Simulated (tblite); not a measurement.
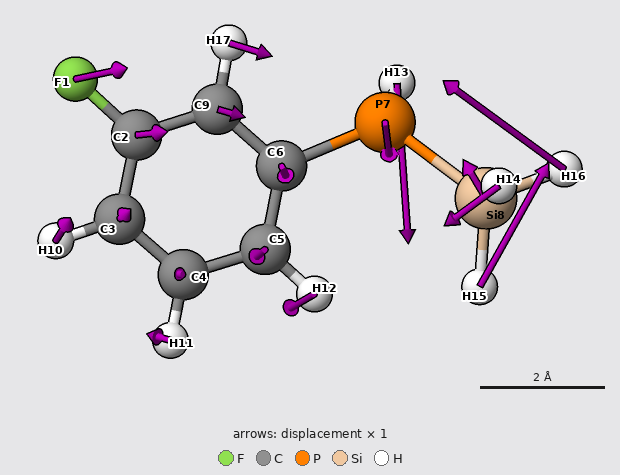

A relaxation of C₆H₈FPSi. The starting structure is drawn; purple arrows show the displacements, at their true length. The two geometries are superimposed by the best rigid fit.

A ball-and-stick model, seen face on.

Theory: GFN2-xTB geometry optimisation, gas phase (tblite). 

**Which element moves most?**

Hydrogen: up to 2.84 Å, against 1.22 Å for fluorine.

**What did the optimiser do to the structure, and how much energy did it gain?**

After 193 geometry steps the energy has fallen by 19.8 kcal/mol. The atom that moves furthest after the best rigid fit is H16 (2.84 Å). By element the largest moves are H 2.84 Å, F 1.22 Å, P 1.20 Å, Si 0.78 Å, C 0.66 Å. Near-neighbour distances that change, for instance: P7–Si8 2.161 → 2.242 Å, P7–H13 1.429 → 1.391 Å, C3–H10 1.095 → 1.078 Å, Si8–H14 1.481 → 1.465 Å. Among the angles between lasting bonds that change: Si8–P7–H13 116.2° → 95.8°, C6–P7–Si8 115.9° → 97.8°, C6–P7–H13 113.1° → 95.9°. Cost: 1.8 s on 1 thread of Arm Neoverse V1, on a shared host.
